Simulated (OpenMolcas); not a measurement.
# Run report: SiHF3, single-point calculation (part 1 of 3)

System: SiHF3, SMILES [H][Si](F)(F)F.
Method: MC-PDFT (ftBLYP)/ANO-RCC-VDZP, DKH2 (OpenMolcas 26.06).

The geometry comes from this level: GFN2-xTB.

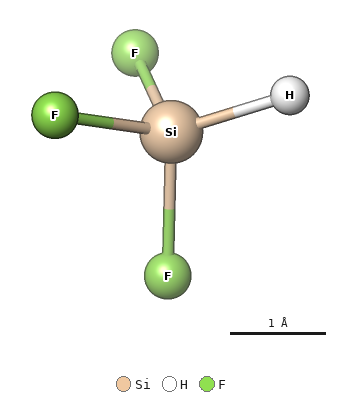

**Figure 1.** The structure (ball-and-stick view, seen at a tilt). Bond lengths as drawn: F–Si 1.58 Å and H–Si 1.43 Å.

Input
```
>>> EXPORT MOLCAS_PRINT=2

&gateway
  coord
  5
  angstrom
  Si       0.000340      -0.000830       0.089700
  H        0.013020      -0.018610       1.516860
  F        1.447640       0.010870      -0.544430
  F       -0.734060       1.260040      -0.516490
  F       -0.726940      -1.251460      -0.545640
  basis = ANO-RCC-VDZP
  group = NoSym

&seward
  gridinput
  Grid=UltraFine
  End of Grid

&rasscf
  fileorb = $CurrDir/step2.RasOrb
  spin = 1
  nactel = 4 0 0
  inactive = 19
  ras2 = 4
  orblisting = NoCore

&mcpdft
  ksdft = FT:BLYP
```

Hardware: 1 thread of Intel Xeon (Granite Rapids), 128 GiB of memory available, shared host.

Launch command:
```bash
export MOLCAS_MEM=1860
pymolcas step13.input > step13.log
```

Output
```
--- Start Module: gateway ---

                                              &GATEWAY

                       available to each process: 1.9 GB of memory, 1 thread

++    Symmetry information:
      ---------------------

                    Character Table for C1

                             E
                    a        1  x, y, xy, Rz, z, xz, Ry, yz, Rx, I
--

++    Basis set information:
      ----------------------

      Basis set label: SI.ANO-RCC...4S3P1D.

      Electronic valence basis set:
      ------------------
      Associated Effective Charge  14.000000 au
      Associated Actual Charge     14.000000 au
      Nuclear Model: Point charge

      Shell  nPrim  nBasis  Cartesian Spherical Contaminant
         s      17       4        X
         p      12       3        X
         d       5       1                 X

      Basis set label: H.ANO-RCC...2S1P.

      Electronic valence basis set:
      ------------------
      Associated Effective Charge   1.000000 au
      Associated Actual Charge      1.000000 au
      Nuclear Model: Point charge

      Shell  nPrim  nBasis  Cartesian Spherical Contaminant
         s       8       2        X
         p       4       1        X

      Basis set label: F.ANO-RCC...3S2P1D.

      Electronic valence basis set:
      ------------------
      Associated Effective Charge   9.000000 au
      Associated Actual Charge      9.000000 au
      Nuclear Model: Point charge

      Shell  nPrim  nBasis  Cartesian Spherical Contaminant
         s      14       3        X
         p       9       2        X
         d       4       1                 X
--

++    Molecular structure info:
      -------------------------

                    ************************************************
                    **** Cartesian Coordinates / bohr, angstrom ****
                    ************************************************

     Center  Label                x              y              z                     x              y              z
        1      SI1              0.000643      -0.001568       0.169508              0.000340      -0.000830       0.089700
        2      H2               0.024604      -0.035168       2.866450              0.013020      -0.018610       1.516860
        3      F3               2.735643       0.020541      -1.028824              1.447640       0.010870      -0.544430
        4      F4              -1.387172       2.381131      -0.976025             -0.734060       1.260040      -0.516490
        5      F5              -1.373718      -2.364917      -1.031110             -0.726940      -1.251460      -0.545640

                    ***************************************
                    *    InterNuclear Distances / bohr    *
                    ***************************************

               1 SI1           2 H2            3 F3            4 F4            5 F5
    1 SI1      0.000000
    2 H2       2.697257        0.000000
    3 F3       2.986087        4.746155        0.000000
    4 F4       2.985889        4.753548        4.751082        0.000000
    5 F5       2.985928        4.751211        4.751553        4.746386        0.000000

                    *******************************************
                    *    InterNuclear Distances / angstrom    *
                    *******************************************

               1 SI1           2 H2            3 F3            4 F4            5 F5
    1 SI1      0.000000
    2 H2       1.427327        0.000000
    3 F3       1.580169        2.511557        0.000000
    4 F4       1.580064        2.515469        2.514164        0.000000
    5 F5       1.580085        2.514233        2.514414        2.511679        0.000000

                    **************************************
                    *    Valence Bond Angles / degree    *
                    **************************************
                          Atom centers                 Phi
                      2 H2       1 SI1      3 F3       113.15
                      2 H2       1 SI1      4 F4       113.43
                      2 H2       1 SI1      5 F5       113.35
                      3 F3       1 SI1      4 F4       105.42
                      3 F3       1 SI1      5 F5       105.43
                      4 F4       1 SI1      5 F5       105.27
--

            Nuclear Potential Energy            188.62784657 au

--- Stop Module: gateway /rc=_RC_ALL_IS_WELL_ ---

--- Start Module: seward ---

                                              &SEWARD

                       available to each process: 1.9 GB of memory, 1 thread

               SEWARD will generate:
                  Multipole Moment integrals up to order  2
                  Kinetic Energy integrals
                  Nuclear Attraction integrals (point charge)
                  One-Electron Hamiltonian integrals
                  Velocity integrals
                  Relativistic Douglas-Kroll-Hess integrals:
                    - Parametrization         : EXP
                    - DKH order of Hamiltonian: 2
                    - DKH order of Properties : 0
                         - multipole moment operators
                         - electric potential operators
                         - contact operators
                  Orbital angular momentum around ( -0.0051   0.0072  -0.5821 )
                  Velocity quadrupole around ( -0.0051   0.0072  -0.5821 )
                  Atomic mean-field integrals
                  Two-Electron Repulsion integrals

                   Integrals are discarded if absolute value <: 1.00E-14
                   Integral cutoff threshold is set to       <: 1.00E-16

            Nuclear Potential Energy            188.62784657 au

      Basis set specifications :
      Symmetry species         a
      Basis functions           65

--- Stop Module: seward /rc=_RC_ALL_IS_WELL_ ---
--- Module seward spent 3 seconds ---

--- Start Module: rasscf ---

                                              &RASSCF

                       available to each process: 1.9 GB of memory, 1 thread

      Header of the ONEINT file:
      --------------------------

      OrdInt status: non-squared

      Cartesian coordinates in angstrom:
      -----------------------------------------------------
      No.  Label        X            Y            Z
      -----------------------------------------------------
       1   SI1        0.00034000  -0.00083000   0.08970000
       2   H2         0.01302000  -0.01861000   1.51686000
       3   F3         1.44764000   0.01087000  -0.54443000
       4   F4        -0.73406000   1.26004000  -0.51649000
       5   F5        -0.72694000  -1.25146000  -0.54564000
      -----------------------------------------------------
      Nuclear repulsion energy =  188.62784657

++    Wave function specifications:
      -----------------------------

      Number of closed shell electrons          38
      Number of electrons in active shells       4
      Max number of holes in RAS1 space          0
      Max nr of electrons in RAS3 space          0
      Number of inactive orbitals               19
      Number of active orbitals                  4
      Number of secondary orbitals              42
      Spin quantum number                      0.0
      State symmetry                             1
--

++    Orbital specifications:
      -----------------------

      Symmetry species                           1
                                                 a
      Frozen orbitals                            0
      Inactive orbitals                         19
      Active orbitals                            4
      RAS1 orbitals                              0
      RAS2 orbitals                              4
      RAS3 orbitals                              0
      Secondary orbitals                        42
      Deleted orbitals                           0
      Number of basis functions                 65
--

++    CI expansion specifications:
      ----------------------------

      Number of CSFs                            20
      Number of spin combinations               21
      Number of determinants                    36
      Number of root(s) required                 1
      Root chosen for geometry opt.              1
      CI root used                               1

      highest root included in the CI            1
      max. size of the explicit Hamiltonian     20
--

++    Optimization specifications:
      ----------------------------

      RASSCF algorithm: Conventional
      Maximum number of macro iterations       200
      Maximum number of SX iterations          100
      Threshold for RASSCF energy            1.000E-08
      Threshold for max MO rotation          1.000E-01
      Threshold for max BLB element          1.000E-04
      Level shift parameter                  5.000E-01
      Make Quasi-Newton update
--

      The MO-coefficients are taken from the file:
      step2.RasOrb
      Title: RASSCF average (pseudo-natural) orbitals

      Total molecular charge    0.00

      ************************************************************************************************************************
      *                                            Wave function control section                                             *
      ************************************************************************************************************************

                                         RASSCF iterations: Energy and convergence statistics
                                         ----------------------------------------------------

          iter iter root      energy       change     param      element    value   shift minimum  type update hh:mm:ss
 Nr of preliminary CI iterations:   1
        1   1    4    1  -589.03816825    0.00E+00  -2.28E-05   17  22 1 -2.91E-06   0.00   0.00    SX    NO    0:00:00
        2   1    4    1  -589.03816825   -2.87E-10   6.64E-06   17  22 1 -1.33E-06   0.00   0.00    SX    NO    0:00:00
        3   1    3    1  -589.03816825   -5.47E-11   4.56E-06   14  41 1  6.63E-07   0.00   0.00    SX    NO    0:00:00
        4   1    3    1  -589.03816825   -2.02E-11  -3.93E-06   11  48 1 -4.18E-07   0.00   0.00    SX    NO    0:00:00
      Convergence after  4 iterations
        5   1    3    1  -589.03816825   -1.09E-11  -3.93E-06   14  41 1  3.05E-07   0.00   0.00    SX    NO    0:00:00

      ************************************************************************************************************************
                                                      Wave function printout:
                       occupation of active orbitals, and spin coupling of open shells (u,d: Spin up or down)
      ************************************************************************************************************************

      Note: transformation to natural orbitals
      has been made, which may change the order of the CSFs.

      printout of CI-coefficients larger than  0.05 for root  1
      energy=    -589.038168
      conf/sym  1111     Coeff  Weight
             1  2200  -0.99343 0.98690
            10  udud   0.07900 0.00624

      Natural orbitals and occupation numbers for root  1
      sym 1:   1.987651   1.986071   0.010942   0.015336

      ************************************************************************************************************************
      *                                                    Final results                                                     *
      ************************************************************************************************************************

++    Final optimization conditions:
      ------------------------------

      Average CI energy                            -589.03816825
      RASSCF energy for state  1                   -589.03816825
      Super-CI energy                                -0.00000000
      RASSCF energy change                           -0.00000000
      Max change in MO coefficients              -3.086E-06
      Max non-diagonal density matrix element    -3.926E-06
      Maximum BLB matrix element                  3.052E-07
      (orbital pair  14,  41 in symmetry   1)
      Norm of electronic gradient            1.500E-06
--

      Final state energy(ies):
      ------------------------

::    RASSCF root number  1 Total energy:   -589.03816825

++    Molecular orbitals:
      -------------------

      Pseudonatural active orbitals and approximate occupation numbers

      Molecular orbitals for symmetry species 1: a

      Orbital                 1         2         3         4         5         6         7         8         9        10
      Energy           -69.0948  -26.3344  -26.3343  -26.3286   -6.2957   -4.3763   -4.3763   -4.3740   -1.6349   -1.4361
      Occ. No.           2.0000    2.0000    2.0000    2.0000    2.0000    2.0000    2.0000    2.0000    2.0000    2.0000
```

Cost: the OpenMolcas run behind this (5 atoms in its input) took 6.3 s of wall time on one thread of Intel Xeon 6975P-C (Granite Rapids). The machine was shared, so the time is rough.
